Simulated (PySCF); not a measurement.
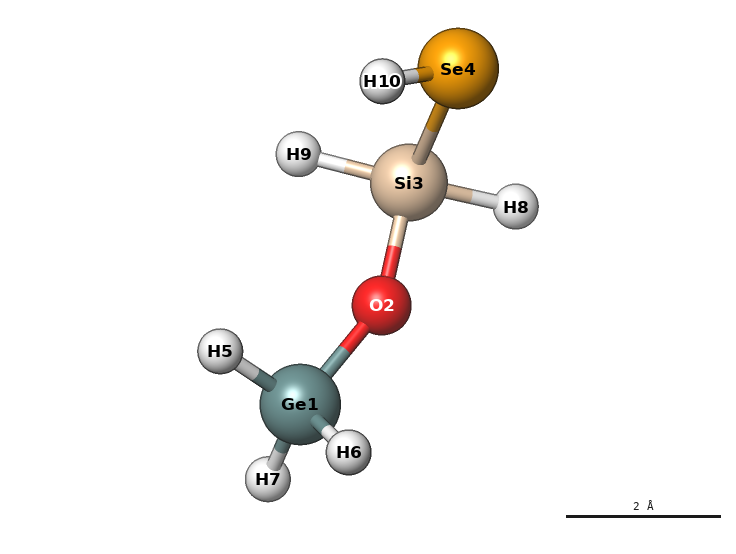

Atoms carry their numbers in the input. Geometry: a frame of a GFN2-xTB molecular-dynamics simulation, not a minimum.

> What is the geometry at Se4?

Se4 has 2 neighbours (Si3 at 2.43, H10 at 1.34 Å); the arrangement is bent.

> How are the neighbours of atom 2 arranged?

O2 has 2 neighbours (Ge1 at 1.77, Si3 at 1.71 Å); the arrangement is bent.

> What is the dihedral angle Ge1–O2–Si3–Se4?

89° in size, that is about perpendicular.

The PBE0/pcSseg-1 NMR shielding run behind this (10 atoms in its input) needed 56 s (wall time) on one thread (processor not recorded).
